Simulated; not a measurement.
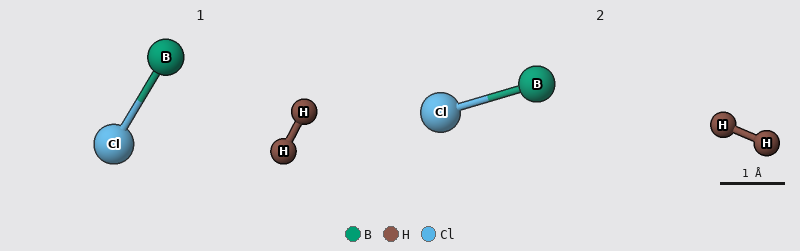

Two geometries of BH2Cl, drawn at one scale. One is the start of a relaxation, the other its converged end. The picture is a ball-and-stick view, seen at a tilt.

Theory: RKS PBE0/def2-SVP. Set-up: no spin polarisation; force threshold 0.03 eV/Å; at most 50 steps.

**Which of the two is the end point?**

Structure 2 is the relaxed one. The run was meant to prepare an end point of a later path (reaction) calculation, from a guessed geometry; whether the relaxed structure still is that end point isn't judged here. The atom that moves furthest after the best rigid fit is an H atom (1.39 Å). Largest moves by element: H 1.39 Å, Cl 1.29 Å, B 0.69 Å. Some distances before and after: H–H 0.716 → 0.763 Å, B–Cl 1.732 → 1.718 Å. The energy falls by 4.56 kcal/mol in 28 accepted moves (31 points after the start). Largest force component: 1.4 eV/Å at the start, 0.019 eV/Å at the end. The line search rejected the trial steps at points 8, 19, 30 of the run, counted from 0. The forces were under the threshold at step 6 (counted from 0), but the run went on from there.

Limits of the set-up: the start holds two separate molecules, 2.4 Å apart at their closest, whose relative position is a soft coordinate and is computed without a dispersion correction.

Time and hardware: the PBE0/def2-SVP relaxation behind this (4 atoms in its input) took 21 s (wall time) on one thread of Arm Neoverse V1, with a peak memory of 0.096 GiB. Launch command: `dft run input.yaml --threads 1 --pin off --max-ram 2048MiB --backend cpu --events-out ev --progress --plain --runs-dir out`. The host was shared, so the time is rough. The program was a development build.
